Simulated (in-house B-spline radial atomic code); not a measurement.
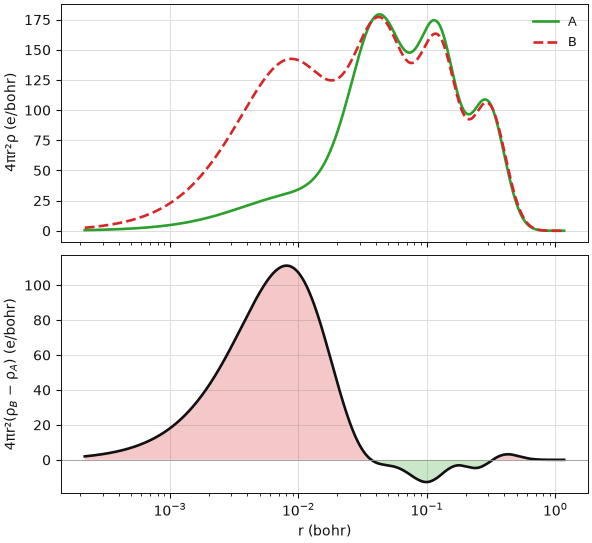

Two charge states of uranium were computed: U³⁹⁺ in [Ar] 3d9 4s2 4p6 4d10 4f8 (3d3/2: 4, 3d5/2: 5, 4f5/2: 3.4286, 4f7/2: 4.5714); U⁴⁰⁺ in 2s2 2p6 3s2 3p6 3d10 4s2 4p6 4d10 4f8 (open shells shared over both j by 2j + 1). All numbers are computed, not measured: Dirac-Hartree-Fock, average of configuration, Fermi nucleus, basis-set limit (an in-house B-spline radial code).

The plot shows both radial densities and the radial density of run B less that of run A; on the logarithmic r axis, areas aren't charges.

> Assign A and B and describe the change of the density.

A is U⁴⁰⁺ in 2s2 2p6 3s2 3p6 3d10 4s2 4p6 4d10 4f8 (open shells shared over both j by 2j + 1); B is U³⁹⁺ in [Ar] 3d9 4s2 4p6 4d10 4f8 (3d3/2: 4, 3d5/2: 5, 4f5/2: 3.4286, 4f7/2: 4.5714). B holds 2.5 electrons more than A where the difference is positive (most at r = 0.0080 bohr) and 1.5 electrons fewer where it is negative (most at r = 0.099 bohr), a net change of +1. The energy of B less that of A is −232.4 keV.

Of two timed runs behind this, the shorter took 1 s of wall time and the longer 1.2 s, on one thread (processor not recorded).
